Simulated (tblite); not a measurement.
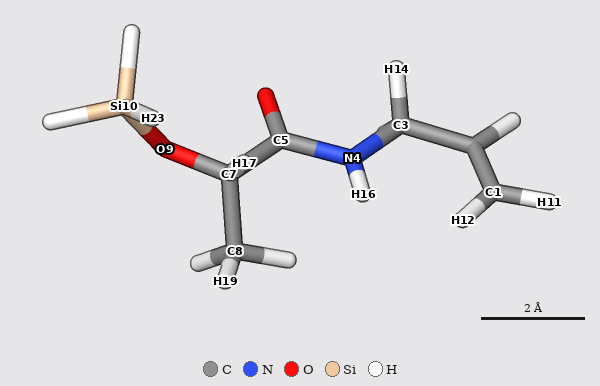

Fig. 1: The starting structure (stick view, seen at a tilt; atoms are numbered from 1 in the order of the input). Bond lengths as drawn: C–C 1.31 to 1.52 Å, C–H 1.06 to 1.12 Å, C–N 1.44 to 1.45 Å, C–O 1.25 to 1.39 Å, H–N 1.02 Å, H–Si 1.47 Å and O–Si 1.71 Å.

**Geometry relaxation of C₆H₁₃NO₂Si (part 1 of 4)**

- system: C₆H₁₃NO₂Si
- method: GFN2-xTB geometry optimisation, gas phase (tblite 0.8.0)

It belongs to a series of runs on one base structure; here: H on C replaced by vinyl.

The input:
```
{"job": {"kind": "relax", "xc": "GFN2-xTB", "basis": "xTB"}, "charge": 0, "multiplicity": 1}
C     -3.370400    -0.414000    -1.608900
C     -3.226100    -1.148900    -0.538800
C     -1.986700    -1.227300     0.298900
N     -0.915100    -0.386000    -0.168900
C      0.315100    -0.407600     0.598000
O      0.384500    -1.142100     1.607600
C      1.442600     0.452000     0.124600
C      1.788100    -0.001400    -1.285200
O      2.503500     0.265000     0.999600
Si     2.976800     1.665900     1.852300
H     -4.358300    -0.475800    -2.109100
H     -2.663500     0.238300    -2.042700
H     -4.068800    -1.776100    -0.194000
H     -2.223800    -0.930800     1.341600
H     -1.590200    -2.246800     0.357100
H     -0.937100     0.226300    -0.980900
H      1.062800     1.496400     0.117600
H      0.859500    -0.471500    -1.703300
H      2.101300     0.864500    -1.914500
H      2.567800    -0.778100    -1.207400
H      4.438500     1.744100     1.968500
H      2.430400     1.553600     3.209700
H      2.464300     2.927400     1.288300
```

The first line tells a small driver script what to run in tblite; the rest is the geometry in Å.

Hardware: 1 CPU thread, shared host.

Launch command:
```bash
OMP_NUM_THREADS=1 python <driver script> task.json out
```

Output:
```
step      E/eV     max force
  0    -877.73294    4.062
  1    -878.11978    3.091
  2    -878.22768    2.115
  3    -878.30468    0.768
  4    -878.36817    0.582
  5    -878.40498    0.769
  6    -878.43655    0.535
  7    -878.46194    0.366
  8    -878.47717    0.321
  9    -878.48721    0.294
 10    -878.49941    0.281
 11    -878.51482    0.307
 12    -878.53054    0.312
 13    -878.54322    0.229
 14    -878.55161    0.254
 15    -878.55725    0.213
 16    -878.56224    0.201
 17    -878.56654    0.155
 18    -878.57024    0.158
 19    -878.57386    0.160
 20    -878.57727    0.146
 21    -878.58057    0.142
 22    -878.58425    0.157
 23    -878.58849    0.146
 24    -878.59271    0.141
 25    -878.59618    0.130
 26    -878.59907    0.109
 27    -878.60197    0.135
 28    -878.60493    0.120
 29    -878.60756    0.100
 30    -878.60973    0.089
 31    -878.61166    0.113
 32    -878.61359    0.122
 33    -878.61569    0.105
 34    -878.61797    0.101
 35    -878.62048    0.128
 36    -878.62325    0.149
 37    -878.62614    0.129
 38    -878.62894    0.140
 39    -878.63165    0.139
 40    -878.63444    0.126
 41    -878.63769    0.121
 42    -878.64171    0.148
 43    -878.64613    0.140
 44    -878.65018    0.160
 45    -878.65184    0.234
 46    -878.65624    0.125
 47    -878.65893    0.096
 48    -878.66303    0.112
 49    -878.66460    0.109
 50    -878.66689    0.102
 51    -878.66873    0.089
 52    -878.67034    0.071
 53    -878.67150    0.067
 54    -878.67277    0.070
 55    -878.67404    0.080
 56    -878.67524    0.075
 57    -878.67622    0.060
 58    -878.67705    0.074
 59    -878.67789    0.078
 60    -878.67881    0.066
 61    -878.67975    0.060
 62    -878.68059    0.066
 63    -878.68128    0.069
 64    -878.68184    0.054
 65    -878.68236    0.049
 66    -878.68284    0.050
 67    -878.68328    0.040
 68    -878.68369    0.052
 69    -878.68414    0.045
 70    -878.68470    0.057
 71    -878.68545    0.063
 72    -878.68639    0.074
 73    -878.68749    0.085
 74    -878.68872    0.082
 75    -878.69001    0.078
 76    -878.69123    0.067
 77    -878.69227    0.073
 78    -878.69314    0.077
 79    -878.69395    0.055
 80    -878.69466    0.054
 81    -878.69523    0.048
 82    -878.69568    0.052
 83    -878.69607    0.056
 84    -878.69644    0.054
 85    -878.69679    0.045
 86    -878.69712    0.038
 87    -878.69748    0.047
 88    -878.69780    0.040
 89    -878.69801    0.029
 90    -878.69813    0.019
 91    -878.69821    0.019
 92    -878.69832    0.024
 93    -878.69842    0.022
 94    -878.69851    0.017
 95    -878.69857    0.014
 96    -878.69862    0.014
 97    -878.69868    0.020
 98    -878.69876    0.019
 99    -878.69883    0.017
100    -878.69891    0.021
101    -878.69900    0.023
102    -878.69914    0.036
103    -878.69934    0.041
104    -878.69958    0.034
105    -878.69983    0.033
106    -878.70008    0.033
107    -878.70034    0.052
108    -878.70062    0.042
109    -878.70092    0.051
110    -878.70127    0.056
111    -878.70176    0.060
112    -878.70237    0.062
113    -878.70311    0.066
114    -878.70371    0.074
115    -878.70409    0.082
116    -878.70475    0.094
117    -878.70530    0.049
118    -878.70596    0.058
119    -878.70673    0.070
120    -878.70744    0.060
121    -878.70759    0.154
122    -878.70895    0.089
123    -878.71006    0.073
124    -878.71171    0.166
125    -878.71341    0.080
126    -878.71481    0.092
127    -878.71606    0.188
128    -878.71793    0.100
129    -878.72026    0.088
130    -878.72337    0.279
131    -878.72701    0.161
132    -878.73110    0.164
133    -878.73173    0.367
134    -878.73969    0.217
135    -878.74358    0.108
136    -878.74712    0.287
137    -878.75235    0.106
138    -878.75565    0.126
139    -878.76470    0.261
140    -878.77238    0.155
141    -878.78206    0.320
142    -878.79181    0.183
143    -878.80047    0.446
144    -878.80681    0.302
145    -878.80156    0.455
146    -878.81539    0.436
147    -878.82058    0.242
148    -878.82657    0.130
149    -878.83084    0.136
150    -878.83534    0.189
151    -878.84070    0.226
152    -878.84437    0.203
153    -878.84776    0.121
154    -878.85145    0.129
155    -878.85321    0.174
156    -878.85590    0.141
157    -878.85869    0.104
158    -878.86088    0.086
159    -878.86246    0.106
160    -878.86453    0.127
161    -878.86691    0.142
162    -878.86930    0.116
163    -878.87180    0.134
164    -878.87408    0.107
165    -878.87700    0.105
166    -878.88002    0.116
167    -878.88328    0.115
168    -878.88542    0.093
169    -878.88700    0.071
170    -878.88809    0.068
171    -878.88912    0.055
172    -878.88996    0.086
173    -878.89055    0.050
174    -878.89098    0.048
175    -878.89137    0.054
176    -878.89177    0.048
177    -878.89217    0.040
178    -878.89254    0.059
179    -878.89295    0.069
180    -878.89352    0.071
181    -878.89441    0.104
182    -878.89560    0.104
183    -878.89678    0.063
184    -878.89780    0.074
185    -878.89859    0.074
186    -878.89931    0.074
187    -878.90017    0.067
188    -878.90097    0.076
189    -878.90165    0.069
190    -878.90232    0.049
191    -878.90301    0.063
192    -878.90366    0.071
193    -878.90426    0.057
194    -878.90487    0.064
195    -878.90553    0.060
196    -878.90623    0.042
197    -878.90677    0.042
198    -878.90722    0.041
199    -878.90767    0.041
200    -878.90817    0.048
201    -878.90874    0.056
202    -878.90939    0.061
203    -878.91002    0.057
204    -878.91050    0.045
205    -878.91081    0.034
206    -878.91103    0.031
207    -878.91123    0.034
208    -878.91152    0.042
209    -878.91189    0.045
210    -878.91236    0.054
211    -878.91297    0.054
212    -878.91377    0.060
213    -878.91477    0.092
214    -878.91598    0.099
215    -878.91741    0.094
216    -878.91899    0.093
217    -878.92060    0.088
218    -878.92183    0.060
219    -878.92282    0.053
220    -878.92369    0.063
221    -878.92484    0.089
222    -878.92594    0.073
223    -878.92717    0.069
224    -878.92799    0.061
225    -878.92880    0.059
226    -878.92943    0.057
227    -878.92993    0.033
228    -878.93033    0.030
229    -878.93055    0.034
230    -878.93076    0.041
231    -878.93095    0.029
232    -878.93122    0.026
233    -878.93142    0.033
234    -878.93166    0.041
235    -878.93194    0.050
236    -878.93240    0.049
237    -878.93307    0.073
238    -878.93386    0.059
239    -878.93465    0.074
240    -878.93556    0.074
241    -878.93671    0.081
242    -878.93840    0.105
243    -878.93964    0.110
244    -878.94127    0.103
245    -878.94255    0.072
246    -878.94444    0.075
247    -878.94520    0.099
248    -878.94642    0.091
249    -878.94790    0.070
250    -878.94865    0.100
251    -878.94943    0.044
252    -878.94966    0.096
253    -878.95042    0.064
254    -878.95082    0.050
255    -878.95158    0.052
256    -878.95238    0.078
257    -878.95303    0.048
258    -878.95374    0.044
259    -878.95416    0.056
260    -878.95443    0.045
261    -878.95470    0.044
262    -878.95500    0.043
263    -878.95527    0.048
264    -878.95546    0.033
265    -878.95556    0.030
266    -878.95566    0.019
267    -878.95574    0.014
268    -878.95580    0.016
269    -878.95585    0.013
270    -878.95589    0.012
271    -878.95593    0.012
272    -878.95596    0.014
273    -878.95600    0.012
274    -878.95603    0.015
275    -878.95605    0.012
276    -878.95607    0.014
277    -878.95610    0.021
278    -878.95615    0.025
279    -878.95621    0.022
280    -878.95627    0.012
281    -878.95631    0.016
282    -878.95635    0.017
283    -878.95638    0.016
284    -878.95640    0.009
```

Trajectory as extended XYZ (Å, eV, eV/Å), 35 of the 285 frames kept, from step=0 to step=284:
```
23
Properties=species:S:1:pos:R:3:forces:R:3 step=0 energy=-877.73294
C    -3.3704   -0.4140   -1.6089   -1.9910  -0.2180  -0.8340
C    -3.2261   -1.1489   -0.5388    0.1320  -0.7900   0.9770
C    -1.9867   -1.2273    0.2989   -0.1830   0.3200   0.1150
N    -0.9151   -0.3860   -0.1689    3.1910   0.4440   1.4450
C     0.3151   -0.4076    0.5980   -2.9900  -2.2900   1.5220
O     0.3845   -1.1421    1.6076   -0.2740   1.7850  -2.4340
C     1.4426    0.4520    0.1246   -0.5260  -0.0400  -0.2180
C     1.7881   -0.0014   -1.2852   -0.3030  -0.1170  -0.8210
O     2.5035    0.2650    0.9996    0.7750   2.5530   0.5910
Si    2.9768    1.6659    1.8523    0.0450  -1.2500   0.3340
H    -4.3583   -0.4758   -2.1091    0.8680   0.2850   0.1430
H    -2.6635    0.2383   -2.0427    0.4810   0.3630  -0.2410
H    -4.0688   -1.7761   -0.1940    0.6830   0.3720  -0.1330
H    -2.2238   -0.9308    1.3416   -0.0070  -0.1130  -0.2600
H    -1.5902   -2.2468    0.3571   -0.1900  -0.1450  -0.0350
H    -0.9371    0.2263   -0.9809   -0.3850  -0.4160   0.5150
H     1.0628    1.4964    0.1176    0.1880  -0.2970  -0.0600
H     0.8595   -0.4715   -1.7033    1.0850   0.4090  -0.0860
H     2.1013    0.8645   -1.9145   -0.0410  -0.8810   0.3850
H     2.5678   -0.7781   -1.2074   -0.2940   0.5180  -0.2440
H     4.4385    1.7441    1.9685   -0.2190  -0.2280  -0.3250
H     2.4304    1.5536    3.2097   -0.0670  -0.0240  -0.1400
H     2.4643    2.9274    1.2883    0.0210  -0.2400  -0.1960
23
Properties=species:S:1:pos:R:3:forces:R:3 step=8 energy=-878.47717
C    -3.4140   -0.4167   -1.6262    0.1700   0.0350   0.0410
C    -3.1989   -1.1374   -0.5416   -0.0380   0.0310  -0.0110
C    -1.9772   -1.2159    0.3086    0.0890   0.0570   0.0050
N    -0.8565   -0.3889   -0.0914   -0.1660  -0.0770   0.0100
C     0.2713   -0.4423    0.6532    0.1450   0.0160   0.1100
O     0.3514   -1.1500    1.6339    0.1630   0.2420  -0.1340
C     1.3982    0.4628    0.1133   -0.0020  -0.0750  -0.0900
C     1.7816   -0.0122   -1.2989    0.0810   0.0170  -0.0460
O     2.5237    0.4627    0.9391   -0.0500  -0.0480  -0.0670
Si    2.9820    1.6689    1.9280   -0.0160  -0.1100  -0.0150
H    -4.3534   -0.4441   -2.1487   -0.0010  -0.0250   0.0170
H    -2.6668    0.2345   -2.0482   -0.0030   0.0460  -0.0540
H    -3.9848   -1.7724   -0.1634   -0.1190  -0.0760   0.0140
H    -2.2377   -0.9387    1.3384   -0.0860  -0.0710   0.0460
H    -1.6306   -2.2580    0.3487   -0.0510  -0.0130   0.0180
H    -0.9637    0.1953   -0.9039    0.0910   0.0290   0.1120
H     1.0073    1.4936    0.0683   -0.1650  -0.1380  -0.1020
H     0.9310   -0.4688   -1.8008    0.0760   0.0120  -0.0130
H     2.1389    0.8161   -1.9053    0.0570   0.0400   0.0450
H     2.5792   -0.7499   -1.2327   -0.0670   0.0150   0.1080
H     4.4418    1.6701    1.9026   -0.1150  -0.1660  -0.0090
H     2.3926    1.5385    3.2606    0.0390  -0.0060  -0.0540
H     2.4798    2.8799    1.2764   -0.0320   0.2630   0.0680
23
Properties=species:S:1:pos:R:3:forces:R:3 step=17 energy=-878.56654
C    -3.3876   -0.4056   -1.6227    0.0530   0.0130   0.0000
C    -3.1936   -1.1269   -0.5350   -0.0400  -0.0190   0.0140
C    -1.9926   -1.2291    0.3444    0.0200  -0.0200   0.0090
N    -0.8602   -0.4133   -0.0318   -0.0230  -0.0420   0.0010
C     0.2947   -0.4464    0.6713    0.0170   0.1300   0.0060
O     0.4531   -1.0859    1.6852   -0.0480  -0.0200  -0.1450
C     1.3617    0.4707    0.0520    0.0120   0.0320  -0.0240
C     1.8107   -0.0164   -1.3308   -0.0220   0.0110   0.0150
O     2.4867    0.5446    0.8576    0.0350  -0.0240  -0.0290
Si    2.9391    1.6823    1.9092    0.0290  -0.0270   0.0600
H    -4.3254   -0.4462   -2.1486    0.0030   0.0030  -0.0080
H    -2.6507    0.2502   -2.0525    0.0730   0.0380   0.0130
H    -3.9921   -1.7635   -0.1833   -0.0950  -0.0430   0.0210
H    -2.2891   -0.9791    1.3732    0.0240   0.0010  -0.0040
H    -1.6698   -2.2793    0.3629    0.0120  -0.0110   0.0470
H    -0.9512    0.2070   -0.8205   -0.0470  -0.0930   0.0510
H     0.8925    1.4661   -0.0321    0.0340   0.0020  -0.0410
H     0.9917   -0.4596   -1.8912    0.0130   0.0140  -0.0160
H     2.2244    0.8190   -1.8922    0.0290  -0.0660  -0.0150
H     2.5922   -0.7604   -1.1884   -0.0740  -0.0020  -0.0280
H     4.3788    1.5082    1.8650    0.0880  -0.0020   0.0080
H     2.3834    1.5180    3.2457   -0.0920  -0.0300   0.0490
H     2.4986    2.9725    1.3728    0.0000   0.1540   0.0130
23
Properties=species:S:1:pos:R:3:forces:R:3 step=25 energy=-878.59618
C    -3.3493   -0.4057   -1.6016   -0.0110   0.0190  -0.0160
C    -3.2006   -1.1435   -0.5170    0.0380   0.0290  -0.0110
C    -2.0051   -1.2576    0.3743    0.0890   0.0540   0.0120
N    -0.8792   -0.4338   -0.0226    0.0330   0.0040  -0.0110
C     0.2959   -0.4271    0.6489    0.0610   0.0290   0.0300
O     0.4963   -1.0775    1.6482   -0.0240  -0.0010  -0.0350
C     1.3523    0.5044    0.0137   -0.0420   0.0210  -0.0730
C     1.8119   -0.0211   -1.3512    0.0230  -0.0500  -0.0280
O     2.4818    0.6225    0.8118   -0.0650  -0.0510  -0.0490
Si    2.9336    1.7034    1.9243   -0.0460  -0.1210   0.0140
H    -4.2713   -0.4263   -2.1527   -0.0740   0.0060  -0.0300
H    -2.6008    0.2519   -2.0113    0.0770  -0.0280   0.0420
H    -4.0316   -1.7582   -0.1958    0.0640  -0.0390   0.0490
H    -2.2988   -0.9969    1.4001   -0.0010   0.0320   0.0170
H    -1.6816   -2.3071    0.4115    0.0140   0.0200  -0.0290
H    -1.0122    0.1777   -0.8108    0.0140  -0.0250   0.0200
H     0.8867    1.4936   -0.1095   -0.0970   0.0430  -0.0030
H     0.9979   -0.4330   -1.9407   -0.0710   0.0520   0.0260
H     2.2924    0.7788   -1.9106    0.0040  -0.0210   0.0120
H     2.5450   -0.8039   -1.1790    0.0090  -0.0560   0.0040
H     4.3671    1.4524    1.8737   -0.0240   0.0590   0.0660
H     2.3120    1.4826    3.2282   -0.0030  -0.0130   0.0020
H     2.5527    3.0513    1.4781    0.0330   0.0390  -0.0110
23
Properties=species:S:1:pos:R:3:forces:R:3 step=33 energy=-878.61569
C    -3.3219   -0.4048   -1.5845    0.0210  -0.0070   0.0150
C    -3.1888   -1.1456   -0.5005    0.0190  -0.0270   0.0070
C    -1.9977   -1.2580    0.3941    0.1000   0.0260   0.0200
N    -0.8794   -0.4391   -0.0177    0.0280   0.0570  -0.0260
C     0.3057   -0.4105    0.6284    0.0880  -0.0220   0.0490
O     0.5453   -1.0610    1.6187   -0.0340  -0.0070   0.0290
C     1.3301    0.5338   -0.0338    0.0150  -0.0010  -0.0270
C     1.8004   -0.0349   -1.3752    0.0140  -0.0320  -0.0450
O     2.4590    0.6879    0.7551    0.0000   0.0280  -0.0090
Si    2.8984    1.6950    1.9366    0.0150  -0.0410   0.0680
H    -4.2335   -0.4022   -2.1536   -0.0360  -0.0170  -0.0070
H    -2.5421    0.2333   -1.9665   -0.0250   0.0290  -0.0430
H    -4.0064   -1.7713   -0.1740   -0.0780  -0.0130   0.0000
H    -2.2918   -0.9868    1.4168    0.0020   0.0150   0.0280
H    -1.6762   -2.3064    0.4338    0.0250  -0.0250   0.0060
H    -1.0355    0.1643   -0.8058    0.0490   0.0500  -0.0230
H     0.8330    1.5050   -0.1881    0.0110   0.0380   0.0150
H     0.9714   -0.3885   -1.9801   -0.0360   0.0080  -0.0340
H     2.3551    0.7223   -1.9243   -0.0270   0.0270   0.0020
H     2.4771   -0.8611   -1.1748   -0.0420  -0.0710   0.0070
H     4.3299    1.4335    1.9271   -0.0080  -0.0290   0.0300
H     2.2436    1.4343    3.2166   -0.0330  -0.0190  -0.0320
H     2.6195    3.0877    1.5620   -0.0670   0.0350  -0.0320
```

The GFN2-xTB geometry optimisation behind this (23 atoms in its input) took 2.4 s (wall time) on one thread of Arm Neoverse V2, with a peak memory of 0.18 GiB. The machine was shared with other jobs, which can slow a run.
